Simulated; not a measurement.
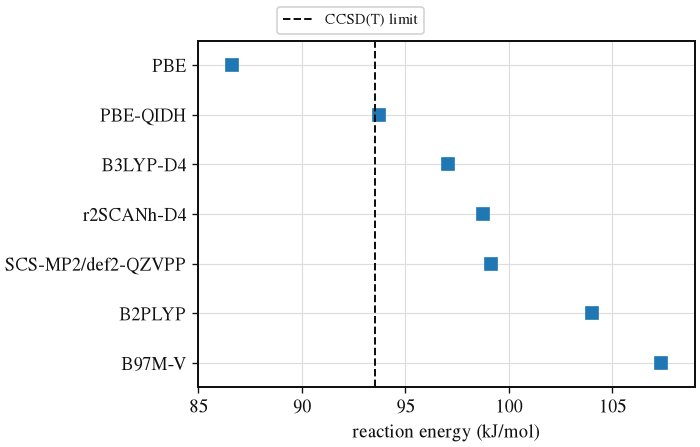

Electronic reaction energy of SiH₂O₂F₂ (O[Si](O)(F)F) + H₂Se ([SeH2]) → SiH₃SeO₂F (O[Si](O)(F)[SeH]) + HF (F) (SMILES in brackets) at several levels (functionals in def2-TZVPP unless a basis is named), isolated molecules at PBE0-D4 triple-zeta geometries, minima by their frequencies, no zero-point or thermal terms. The line is frozen-core CCSD(T) at the basis limit (MP2 extrapolated from triple and quadruple zeta, plus CCSD(T) less MP2 in a smaller set). PBE-QIDH and B2PLYP hold a correlation term that converges slowly with the basis, so part of the distance to the limit is basis error. No dispersion term is added to PBE, PBE-QIDH and B2PLYP. The distance of SCS-MP2/def2-QZVPP to the limit includes basis error. The limit lies 6.3 kJ/mol from CCSD(T)/def2-TZVPP, so the line itself is uncertain by a part of that.

**Which level comes closest to the line (CCSD(T) limit), and which misses most?**

Closest PBE-QIDH (93.7 kJ/mol), against 93.5 kJ/mol; farthest B97M-V (107.4 kJ/mol).

**Give the values.**

```
             level  kJ/mol  less CCSD(T) limit
               PBE    86.6                −6.9
          PBE-QIDH    93.7                 0.2
          B3LYP-D4    97.1                 3.6
        r2SCANh-D4    98.8                 5.2
SCS-MP2/def2-QZVPP    99.2                 5.6
            B2PLYP   104.0                10.5
            B97M-V   107.4                13.8
     CCSD(T) limit    93.5                 0.0
```

Note: no scalar relativity up to krypton; outer-core shells are correlated without core-valence functions, which makes the correlated values less sure.
